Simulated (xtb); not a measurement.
**CH6BFOSi: geometry relaxation (part 1 of 4)**

The run: geometry relaxation of CH6BFOSi, SMILES B[SiH](F)OC. Method and program: GFN2-xTB (xtb 6.7.1).

The geometry comes from this level: GFN2-xTB.

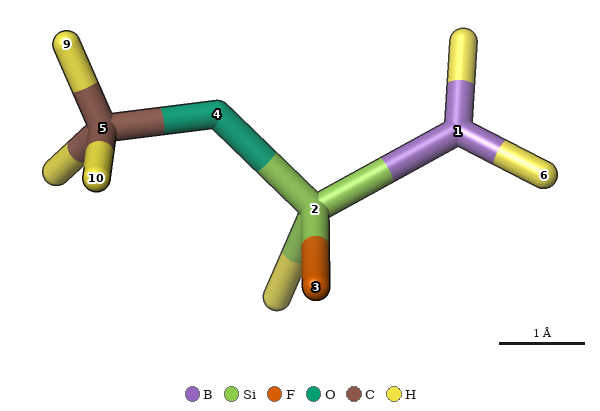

**Figure 1.** The input geometry (stick view, seen at a tilt; atoms are numbered from 1 in the order of the input). Bond lengths as drawn: B–H 1.17 Å, B–Si 1.94 Å, C–H 1.09 Å, C–O 1.40 Å, F–Si 1.63 Å, H–Si 1.47 Å and O–Si 1.62 Å.

## The input (input.xyz)
```
11

B     -1.449000     1.805440     0.443510
Si    -0.338790     0.547290    -0.537120
F      1.003590     1.232980    -1.168390
O      0.181990    -0.582370     0.506110
C      1.093140    -1.625900     0.303750
H     -1.542710     2.908570     0.072580
H     -2.084260     1.501160     1.372960
H     -0.858180    -0.077030    -1.765910
H      1.276870    -2.104870     1.265690
H      2.033320    -1.245690    -0.099350
H      0.684020    -2.359590    -0.393820
```

Hardware: 1 thread of Intel Xeon @ 2.70GHz, 189 GiB of memory available, shared host.

Launch command:
```bash
xtb input.xyz --gfn2 -o vtight -P 1 | tee out.txt
```

## Log
```
* xtb version 6.7.1
   ID    Z sym.   atoms
    1    5 B      1
    2   14 Si     2
    3    9 F      3
    4    8 O      4
    5    6 C      5
    6    1 H      6-11

           -------------------------------------------------
          |                Calculation Setup                |
           -------------------------------------------------

          program call               : xtb input.xyz --gfn2 -o vtight -P 1
          coordinate file            : input.xyz
          omp threads                :                     1

           -------------------------------------------------
          |                 G F N 2 - x T B                 |
           -------------------------------------------------

      * Hamiltonian:
        H0-scaling (s, p, d)           1.850000    2.230000    2.230000
        zeta-weighting                 0.500000
      * Dispersion:
        s8                             2.700000
        a1                             0.520000
        a2                             5.000000
        s9                             5.000000
      * Repulsion:
        kExp                           1.500000    1.000000
        rExp                           1.000000
      * Coulomb:
        alpha                          2.000000
        third order                    shell-resolved
        anisotropic                    true
        a3                             3.000000
        a5                             4.000000
        cn-shift                       1.200000
        cn-exp                         4.000000
        max-rad                        5.000000

          ...................................................
          :                      SETUP                      :
          :.................................................:
          :  # basis functions                  32          :
          :  # atomic orbitals                  31          :
          :  # shells                           17          :
          :  # electrons                        30          :
          :  max. iterations                   250          :
          :  Hamiltonian                  GFN2-xTB          :
          :  restarted?                      false          :
          :  GBSA solvation                  false          :
          :  PC potential                    false          :
          :  electronic temp.          300.0000000     K    :
          :  accuracy                    1.0000000          :
          :  -> integral cutoff          0.2500000E+02      :
          :  -> integral neglect         0.1000000E-07      :
          :  -> SCF convergence          0.1000000E-05 Eh   :
          :  -> wf. convergence          0.1000000E-03 e    :
          :  Broyden damping             0.4000000          :
          :  net charge                          0          :
          :  unpaired electrons                  0          :
          ...................................................

 iter      E             dE          RMSdq      gap      omega  full diag
   1    -17.0351329 -0.170351E+02  0.963E+00    3.16       0.0  T
   2    -17.1600468 -0.124914E+00  0.650E+00    1.85       1.0  T
   3    -17.1654656 -0.541880E-02  0.279E+00    2.45       1.0  T
   4    -17.1655472 -0.816071E-04  0.111E+00    2.45       1.0  T
   5    -17.1660946 -0.547342E-03  0.431E-01    2.70       1.0  T
   6    -17.1671133 -0.101870E-02  0.192E-01    2.57       1.0  T
   7    -17.1671316 -0.183380E-04  0.129E-01    2.55       1.0  T
   8    -17.1671677 -0.361144E-04  0.275E-02    2.56       1.1  T
   9    -17.1671693 -0.162081E-05  0.958E-03    2.57       3.1  T
  10    -17.1671695 -0.193661E-06  0.283E-03    2.57      10.7  T
  11    -17.1671695  0.363700E-07  0.305E-03    2.57       9.9  T
  12    -17.1671695 -0.492510E-07  0.533E-04    2.57      56.5  T
  13    -17.1671695 -0.107407E-08  0.133E-04    2.57     226.0  T

   *** convergence criteria satisfied after 13 iterations ***

         #    Occupation            Energy/Eh            Energy/eV
      -------------------------------------------------------------
         1        2.0000           -0.8375207             -22.7901
       ...           ...                  ...                  ...
         9        2.0000           -0.4942915             -13.4504
        10        2.0000           -0.4901765             -13.3384
        11        2.0000           -0.4723550             -12.8534
        12        2.0000           -0.4498533             -12.2411
        13        2.0000           -0.4355491             -11.8519
        14        2.0000           -0.4320007             -11.7553
        15        2.0000           -0.3928873             -10.6910 (HOMO)
        16                         -0.2984147              -8.1203 (LUMO)
        17                         -0.1567345              -4.2650
        18                         -0.1215240              -3.3068
        19                         -0.0801833              -2.1819
        20                         -0.0176501              -0.4803
       ...                                ...                  ...
        31                          0.8613374              23.4382
      -------------------------------------------------------------
                  HL-Gap            0.0944726 Eh            2.5707 eV
             Fermi-level           -0.3456510 Eh           -9.4056 eV

 SCC (total)                   0 d,  0 h,  0 min,  0.010 sec
 SCC setup                      ...        0 min,  0.000 sec (  1.207%)
 Dispersion                     ...        0 min,  0.000 sec (  0.668%)
 classical contributions        ...        0 min,  0.000 sec (  0.218%)
 integral evaluation            ...        0 min,  0.002 sec ( 15.228%)
 iterations                     ...        0 min,  0.005 sec ( 50.877%)
 molecular gradient             ...        0 min,  0.003 sec ( 30.596%)
 printout                       ...        0 min,  0.000 sec (  1.123%)

         :::::::::::::::::::::::::::::::::::::::::::::::::::::
         ::                     SUMMARY                     ::
         :::::::::::::::::::::::::::::::::::::::::::::::::::::
         :: total energy             -17.043947222940 Eh    ::
         :: gradient norm              0.000668290567 Eh/a0 ::
         :: HOMO-LUMO gap              2.570730952057 eV    ::
         ::.................................................::
         :: SCC energy               -17.167164998909 Eh    ::
         :: -> isotropic ES            0.058632777982 Eh    ::
         :: -> anisotropic ES          0.002749942247 Eh    ::
         :: -> anisotropic XC         -0.003527701148 Eh    ::
         :: -> dispersion             -0.005431478871 Eh    ::
         :: repulsion energy           0.123217775969 Eh    ::
         :: add. restraining           0.000000000000 Eh    ::
         :: total charge              -0.000000000000 e     ::
         :::::::::::::::::::::::::::::::::::::::::::::::::::::

      -----------------------------------------------------------
     |                   =====================                   |
     |                        A N C O P T                        |
     |                   =====================                   |
     |               Approximate Normal Coordinate               |
     |                Rational Function Optimizer                |
      -----------------------------------------------------------
      -----------------------------------------------------------
     |                   =====================                   |
     |                        A N C O P T                        |
     |                   =====================                   |
     |               Approximate Normal Coordinate               |
     |                Rational Function Optimizer                |
      -----------------------------------------------------------

          ...................................................
          :                      SETUP                      :
          :.................................................:
          :   optimization level         verytight          :
          :   max. optcycles                   220          :
          :   ANC micro-cycles                  20          :
          :   degrees of freedom                27          :
          :.................................................:
          :   RF solver                   davidson          :
          :   write xtbopt.log                true          :
          :   linear?                        false          :
          :   energy convergence         0.1000000E-06 Eh   :
          :   grad. convergence          0.2000000E-03 Eh/α :
          :   maxmium RF displ.          1.0000000          :
          :   Hlow (freq-cutoff)         0.1000000E-01      :
          :   Hmax (freq-cutoff)         5.0000000          :
          :   S6 in model hess.         20.0000000          :
          ...................................................

generating ANC from exact Hessian ...
Using Lindh-Hessian (1995)
 Shifting diagonal of input Hessian by    6.2069773823153415E-003
 Lowest  eigenvalues of input Hessian
    0.000000    0.000000    0.000000    0.000000    0.000000    0.000000
    0.010000    0.010646    0.011932    0.016943    0.023112    0.029327
    0.035911    0.039715    0.047168    0.061162    0.082535    0.091981
 Highest eigenvalues
    0.857648    1.115322    1.140777    1.214132    1.523800    1.913761

........................................................................
.............................. CYCLE    1 ..............................
........................................................................

 iter      E             dE          RMSdq      gap      omega  full diag
   1    -17.1671695 -0.171672E+02  0.235E-05    2.57       0.0  T
   2    -17.1671695 -0.913047E-12  0.126E-05    2.57    2391.4  T
   3    -17.1671695 -0.710543E-13  0.694E-06    2.57    4344.2  T
     SCC iter.                  ...        0 min,  0.002 sec
     gradient                   ...        0 min,  0.003 sec
 * total energy  :   -17.0439472 Eh     change       -0.4947154E-10 Eh
   gradient norm :     0.0006682 Eh/α   predicted     0.0000000E+00 (-100.00%)
   displ. norm   :     0.0225194 α      lambda       -0.5528048E-05
   maximum displ.:     0.0114083 α      in ANC's #2, #4, #8, ...

........................................................................
.............................. CYCLE    2 ..............................
........................................................................

 iter      E             dE          RMSdq      gap      omega  full diag
   1    -17.1669202 -0.171669E+02  0.105E-01    2.57       0.0  T
   2    -17.1669204 -0.195709E-06  0.659E-02    2.57       1.0  T
   3    -17.1669205 -0.103669E-06  0.401E-03    2.57       7.5  T
   4    -17.1669205 -0.412981E-08  0.242E-03    2.57      12.5  T
   5    -17.1669205 -0.945299E-09  0.590E-04    2.57      51.1  T
   6    -17.1669205 -0.379110E-10  0.230E-04    2.57     131.2  T
     SCC iter.                  ...        0 min,  0.003 sec
     gradient                   ...        0 min,  0.003 sec
 * total energy  :   -17.0439451 Eh     change        0.2118704E-05 Eh
   gradient norm :     0.0009723 Eh/α   predicted    -0.2762860E-05 (-230.40%)
   displ. norm   :     0.0174022 α      lambda       -0.7281507E-05
   maximum displ.:     0.0120119 α      in ANC's #1, #2, #4, ...

........................................................................
.............................. CYCLE    3 ..............................
........................................................................

 iter      E             dE          RMSdq      gap      omega  full diag
   1    -17.1668585 -0.171669E+02  0.728E-02    2.57       0.0  T
   2    -17.1668586 -0.938371E-07  0.459E-02    2.57       1.0  T
   3    -17.1668586 -0.543094E-07  0.337E-03    2.57       8.9  T
   4    -17.1668586 -0.135167E-09  0.171E-03    2.57      17.6  T
   5    -17.1668586 -0.136473E-08  0.623E-04    2.57      48.4  T
   6    -17.1668586 -0.904791E-09  0.294E-04    2.57     102.7  T
     SCC iter.                  ...        0 min,  0.002 sec
     gradient                   ...        0 min,  0.003 sec
 * total energy  :   -17.0439515 Eh     change       -0.6439766E-05 Eh
   gradient norm :     0.0003376 Eh/α   predicted    -0.3639954E-05 ( -43.48%)
   displ. norm   :     0.0227267 α      lambda       -0.1994313E-05
   maximum displ.:     0.0158861 α      in ANC's #2, #1, #3, ...

........................................................................
.............................. CYCLE    4 ..............................
........................................................................

 iter      E             dE          RMSdq      gap      omega  full diag
   1    -17.1669300 -0.171669E+02  0.877E-02    2.57       0.0  T
   2    -17.1669301 -0.347719E-07  0.542E-02    2.57       1.0  T
   3    -17.1669301 -0.180228E-07  0.131E-03    2.57      23.1  T
   4    -17.1669301 -0.154152E-09  0.774E-04    2.57      38.9  T
   5    -17.1669301 -0.801936E-09  0.235E-04    2.57     128.5  T
     SCC iter.                  ...        0 min,  0.002 sec
     gradient                   ...        0 min,  0.003 sec
 * total energy  :   -17.0439542 Eh     change       -0.2633782E-05 Eh
   gradient norm :     0.0002141 Eh/α   predicted    -0.9968825E-06 ( -62.15%)
   displ. norm   :     0.0560351 α      lambda       -0.4053003E-05
   maximum displ.:     0.0384432 α      in ANC's #2, #1, #3, ...

........................................................................
.............................. CYCLE    5 ..............................
........................................................................

 iter      E             dE          RMSdq      gap      omega  full diag
   1    -17.1669536 -0.171670E+02  0.217E-01    2.57       0.0  T
   2    -17.1669537 -0.182564E-06  0.134E-01    2.57       1.0  T
   3    -17.1669538 -0.970182E-07  0.269E-03    2.57      11.2  T
   4    -17.1669538  0.144082E-08  0.142E-03    2.57      21.2  T
   5    -17.1669538 -0.663328E-08  0.442E-04    2.57      68.2  T
   6    -17.1669538 -0.250218E-09  0.236E-04    2.57     127.6  T
     SCC iter.                  ...        0 min,  0.002 sec
     gradient                   ...        0 min,  0.003 sec
 * total energy  :   -17.0439596 Eh     change       -0.5441114E-05 Eh
   gradient norm :     0.0003231 Eh/α   predicted    -0.2029805E-05 ( -62.70%)
   displ. norm   :     0.1083326 α      lambda       -0.6800618E-05
   maximum displ.:     0.0741236 α      in ANC's #2, #1, #3, ...

........................................................................
.............................. CYCLE    6 ..............................
........................................................................

 iter      E             dE          RMSdq      gap      omega  full diag
   1    -17.1668163 -0.171668E+02  0.423E-01    2.57       0.0  T
   2    -17.1668169 -0.674966E-06  0.261E-01    2.57       1.0  T
   3    -17.1668173 -0.367668E-06  0.477E-03    2.57       6.3  T
   4    -17.1668173  0.452961E-08  0.207E-03    2.57      14.6  T
   5    -17.1668173 -0.109354E-07  0.784E-04    2.57      38.5  T
   6    -17.1668173 -0.193080E-08  0.386E-04    2.57      78.1  T
     SCC iter.                  ...        0 min,  0.002 sec
     gradient                   ...        0 min,  0.003 sec
 * total energy  :   -17.0439677 Eh     change       -0.8067952E-05 Eh
   gradient norm :     0.0006546 Eh/α   predicted    -0.3419839E-05 ( -57.61%)
   displ. norm   :     0.0815476 α      lambda       -0.4244424E-05
   maximum displ.:     0.0587108 α      in ANC's #2, #1, #3, ...

........................................................................
.............................. CYCLE    7 ..............................
........................................................................

 iter      E             dE          RMSdq      gap      omega  full diag
   1    -17.1668022 -0.171668E+02  0.326E-01    2.57       0.0  T
   2    -17.1668026 -0.394588E-06  0.201E-01    2.57       1.0  T
   3    -17.1668029 -0.215937E-06  0.368E-03    2.57       8.2  T
   4    -17.1668029  0.262208E-08  0.150E-03    2.57      20.2  T
   5    -17.1668029 -0.510440E-08  0.650E-04    2.57      46.4  T
   6    -17.1668029 -0.154622E-08  0.268E-04    2.57     112.7  T
     SCC iter.                  ...        0 min,  0.003 sec
     gradient                   ...        0 min,  0.003 sec
 * total energy  :   -17.0439727 Eh     change       -0.4965596E-05 Eh
   gradient norm :     0.0005975 Eh/α   predicted    -0.2130339E-05 ( -57.10%)
   displ. norm   :     0.0493395 α      lambda       -0.2744436E-05
   maximum displ.:     0.0395832 α      in ANC's #2, #1, #3, ...
```

The xtb run behind this (11 atoms in its input) took 0.2 s on one thread of Intel Xeon at 2.7 GHz. The machine was shared with other jobs.
